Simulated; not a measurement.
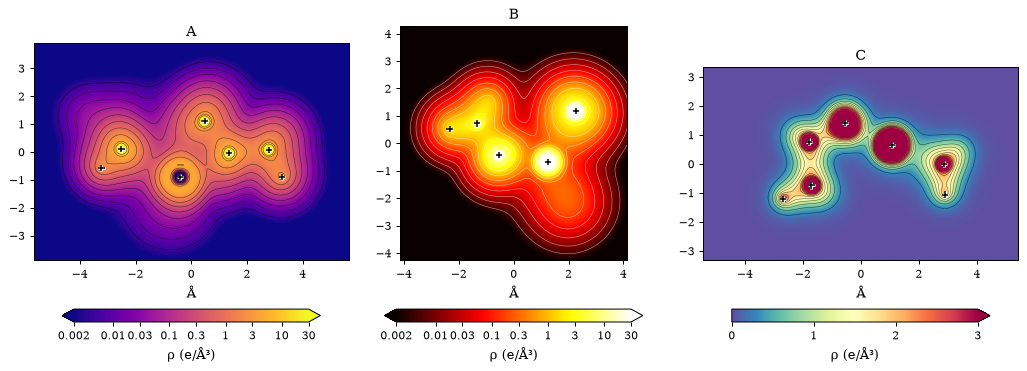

The electron density of 3 systems, each on a plane through atoms (crosses mark nuclei in the plane).

Computed with an electronic-structure code, RKS PBE0-D4/def2-TZVPP.

System 1: C3H8OZn, the plane of atoms C5, C2 and H8. The product side of a reaction path; geometry: PBE0-D4/def2-TZVP.

```json
{"atom": "Zn", "x (Å)": "-1.0460", "y (Å)": "0.1797", "z (Å)": "-0.6497"}
{"atom": "C", "x (Å)": "1.5794", "y (Å)": "-0.1020", "z (Å)": "0.9799"}
{"atom": "C", "x (Å)": "-2.3596", "y (Å)": "-1.0847", "z (Å)": "-1.2528"}
{"atom": "O", "x (Å)": "0.0827", "y (Å)": "1.4615", "z (Å)": "-0.1507"}
{"atom": "C", "x (Å)": "1.2797", "y (Å)": "1.3204", "z (Å)": "0.5493"}
{"atom": "H", "x (Å)": "0.7880", "y (Å)": "-0.4821", "z (Å)": "1.6351"}
{"atom": "H", "x (Å)": "1.6565", "y (Å)": "-0.7615", "z (Å)": "0.1079"}
{"atom": "H", "x (Å)": "2.5242", "y (Å)": "-0.1661", "z (Å)": "1.5275"}
{"atom": "H", "x (Å)": "-3.3680", "y (Å)": "-0.6939", "z (Å)": "-1.1027"}
{"atom": "H", "x (Å)": "-2.2694", "y (Å)": "-2.0208", "z (Å)": "-0.6977"}
{"atom": "H", "x (Å)": "-2.2292", "y (Å)": "-1.3018", "z (Å)": "-2.3148"}
{"atom": "H", "x (Å)": "2.1101", "y (Å)": "1.6873", "z (Å)": "-0.0726"}
{"atom": "H", "x (Å)": "1.2517", "y (Å)": "1.9638", "z (Å)": "1.4413"}
```

System 2: C3H10Cl2HfN2, the plane of atoms Hf1, N4 and C5. The product side of a reaction path; geometry: PBE0-D4/def2-TZVP; core potentials replace the inner electrons of Hf.

```
atom    x (Å)    y (Å)    z (Å)
  Hf   0.3221  -1.1156   0.2092
   N   1.5316  -0.0904  -1.5086
   C   0.7381   0.5636  -2.5633
   N  -0.8317  -0.2724   1.5472
   C  -1.7173  -0.1591   2.6634
   C  -0.4182   0.8661   0.7636
   H   2.1121   0.6008  -1.0425
  Cl   2.3602  -1.9081   1.1828
  Cl  -0.9272  -2.4849  -1.3064
   H   2.1712  -0.7646  -1.9223
   H   0.0793   1.2938  -2.0957
   H   1.3714   1.0614  -3.3010
   H   0.1239  -0.1859  -3.0609
   H  -1.9019  -1.1395   3.1100
   H  -2.6844   0.2662   2.3630
   H  -1.2983   0.4956   3.4392
   H  -1.2301   1.3726   0.2223
   H   0.1991   1.6009   1.2999
```

System 3: C2H7AlCl2O, the plane of atoms Cl3, Al1 and O6. A transition-state structure; geometry: PBE0-D4/def2-TZVP.

| atom | x (Å) | y (Å) | z (Å) |
| --- | --- | --- | --- |
| Al | -1.1530 | -0.0446 | 0.4332 |
| C | 0.3390 | -1.3074 | 1.1845 |
| Cl | -2.1879 | -0.8957 | -1.1913 |
| Cl | -2.2889 | 0.7916 | 1.9797 |
| H | 0.6276 | -0.1420 | 0.3735 |
| O | 0.2749 | 0.9084 | -0.1392 |
| C | 0.6695 | 1.3234 | -1.4369 |
| H | -0.3796 | -2.1374 | 1.1380 |
| H | 1.2425 | -1.7363 | 0.7379 |
| H | 0.5406 | -1.0887 | 2.2334 |
| H | 0.5135 | 0.5304 | -2.1730 |
| H | 1.7236 | 1.6041 | -1.4145 |
| H | 0.0781 | 2.1942 | -1.7252 |

Q: Match each panel to its system.

A: Panel A is system 2, C3H10Cl2HfN2: the plane holds Hf, N, C and H. C–N (1.43 Å): ρ at the midpoint is about 2 e/Å³. Panel B is system 3, C2H7AlCl2O: the plane holds Al, Cl, O, C and H. C–O (1.42 Å): ρ is about 2 e/Å³ halfway, with its minimum of 1.7 e/Å³ about 0.5 Å from C. Panel C is system 1, C3H8OZn: the plane holds Zn, C, O and H. C–O (1.39 Å): ρ at the midpoint is about 2.1 e/Å³, with its minimum of 1.8 e/Å³ about 0.5 Å from C.

Time and hardware: 3 timed runs behind this (PBE0-D4/def2-TZVPP; inputs of 13 to 18 atoms) took 2.8 to 5.5 s of wall time each, on 4 threads of AMD EPYC 7R13, plus one NVIDIA H100 GPU for 2 of the runs. Launch command of the longest: `dft run in.yaml --threads 4 --pin off --events-out ev --progress --plain --max-ram 66560MiB --backend cuda --devices 0, --max-vram 37GiB`. The hosts and some GPUs were shared with other jobs. The program was a development build.
